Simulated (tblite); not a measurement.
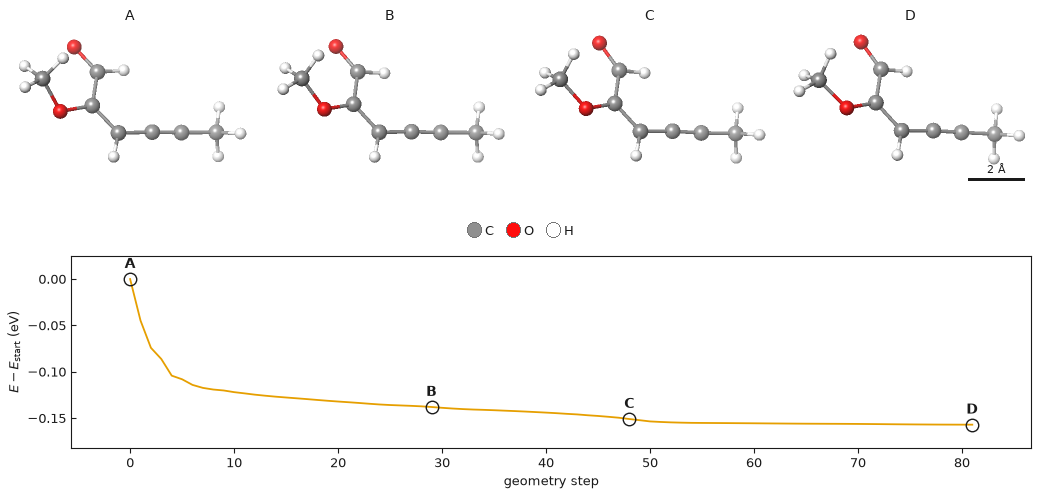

Frames of a relaxation of C$_{7}$H$_{8}$O$_{2}$, marked on the history of the run. The picture is a ball-and-stick view, seen at a tilt.

Level of theory: GFN2-xTB geometry optimisation, gas phase (tblite 0.8.0). 

Describe the path.

Answer. Over 81 geometry steps the energy falls by 0.157 eV. The atom that moves furthest after the best rigid fit is an H atom (0.49 Å). By element the largest moves are H 0.49 Å, O 0.40 Å, C 0.27 Å. Some distances before and after: C–O 1.400 → 1.359 Å, C–C 1.494 → 1.462 Å, C–C 1.415 → 1.396 Å, C–O 1.228 → 1.210 Å. Among the angles between lasting bonds that change: C–C–H 116.3° → 111.1°, C–C–O 123.7° → 128.0°, C–O–C 116.0° → 119.9°. Among other motions, groups turn about C–O by about 30°. From step 0 to 29: an O atom moves most (0.22 Å), energy −0.138 eV. From step 29 to 48: an O atom moves most (0.26 Å), energy −0.013 eV. From step 48 to 81: an H atom moves most (0.14 Å), energy −0.006 eV.

```csv
step,"E − E(0), eV"
0,0.0000
1,-0.0447
2,-0.0741
3,-0.0862
4,-0.1041
5,-0.1081
6,-0.1141
7,-0.1173
8,-0.1191
9,-0.1201
10,-0.1219
14,-0.1268
17,-0.1294
21,-0.1328
25,-0.1358
29,-0.1379
32,-0.1402
36,-0.1419
40,-0.1440
44,-0.1468
47,-0.1495
51,-0.1540
55,-0.1551
59,-0.1554
62,-0.1557
66,-0.1560
70,-0.1562
74,-0.1566
77,-0.1568
81,-0.1570
```

Time and hardware: the GFN2-xTB geometry optimisation behind this (17 atoms in its input) needed 3.3 s on one thread of Intel Xeon at 2.5 GHz, with a peak memory of 0.18 GiB. The host was shared with other jobs.
